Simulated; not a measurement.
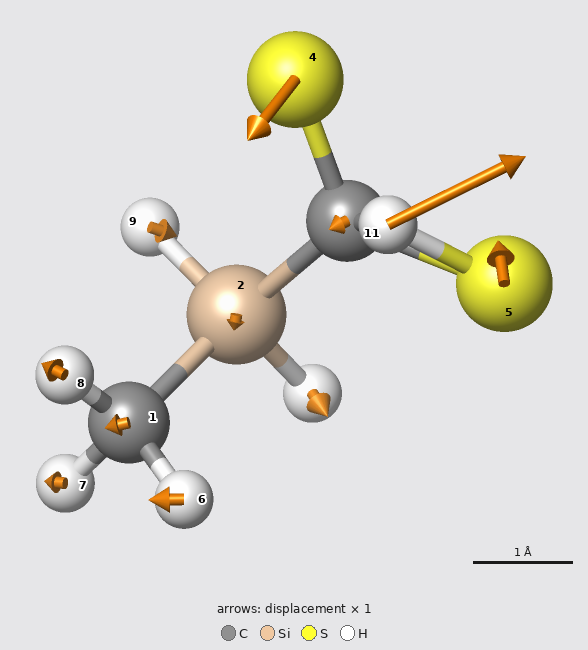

This is a relaxation of C$_{2}$H$_{6}$S$_{2}$Si. The starting structure is drawn; orange arrows show the displacements, at their true length. The two geometries are superimposed by the best rigid fit.

A ball-and-stick model, seen from a free direction.

The run was meant to prepare an end point of a later path (hydrogen shift) calculation, from a guessed geometry; whether the relaxed structure still is that end point isn't judged here.

All numbers below come from RKS BHLYP/def2-SVP. (no spin polarisation; force threshold 0.02 eV/Å; at most 50 steps)

**Which element moves most?**

Hydrogen: up to 1.57 Å, against 0.99 Å for sulfur.

**What did the optimiser do to the structure, and how much energy did it gain?**

An H atom moves most after the best rigid fit: 1.57 Å. By element the largest moves are H 1.57 Å, S 0.99 Å, C 0.26 Å, Si 0.17 Å. Near-neighbour distances that change, for instance: C–H 1.090 → 2.327 Å, H–S 1.816 → 2.852 Å, H–S 1.496 → 1.346 Å, C–Si 1.792 → 1.866 Å. Bonds break: C–H (1.09 → 2.33 Å). Among the angles between lasting bonds that change: C–S–H 38.1° → 97.5°, C–Si–H 113.8° → 106.5°, C–Si–H 106.7° → 111.9°. Among other motions, groups turn about C–S by about 50°, C–Si by about 40°. The energy falls by 326.2 kJ/mol in 22 accepted moves (24 points after the start). The largest force component goes from 4.2 to 0.012 eV/Å. The line search rejected the trial steps at points 14, 17 of the run, counted from 0. Cost: 61 s on 2 threads of INTEL(R) XEON(R) PLATINUM 8581C CPU @ 2.10GHz (Emerald Rapids), with other jobs on the host, peak memory 0.28 GiB.
